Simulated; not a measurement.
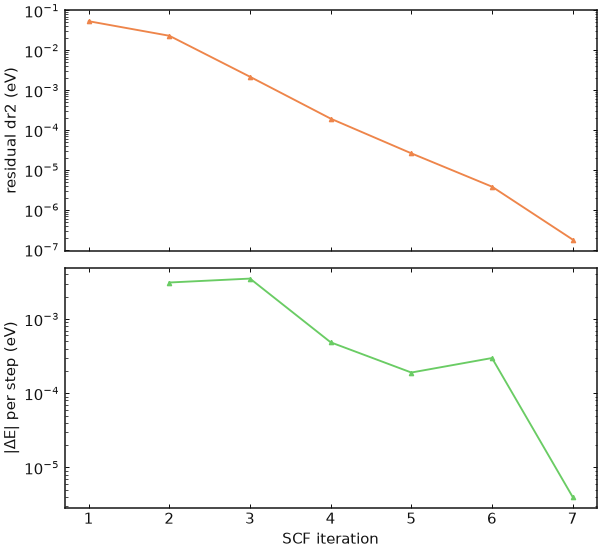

The plot shows the SCF iterations of a calculation: density residual dr2, step-to-step change of the Harris–Foulkes energy. The starting density is a sum of atomic densities corrected by a trained network.

HfO₂ (12 atoms in the cell); the program, DFT PBE+D3(BJ), scalar-relativistic, plane waves, PAW; cutoff 420 eV, 6×6×1 k-mesh, Gaussian smearing of 0.1 eV.

### Did the calculation converge?

It was still iterating, at step 7, when the time limit ended it. The residual is still falling at the last step (down to 1.8 × 10⁻⁷).

Timing: the PBE+D3(BJ) single point behind this was stopped at its time limit after 1.8 min of wall time on one thread of Arm Neoverse N1. Shared host; development build.
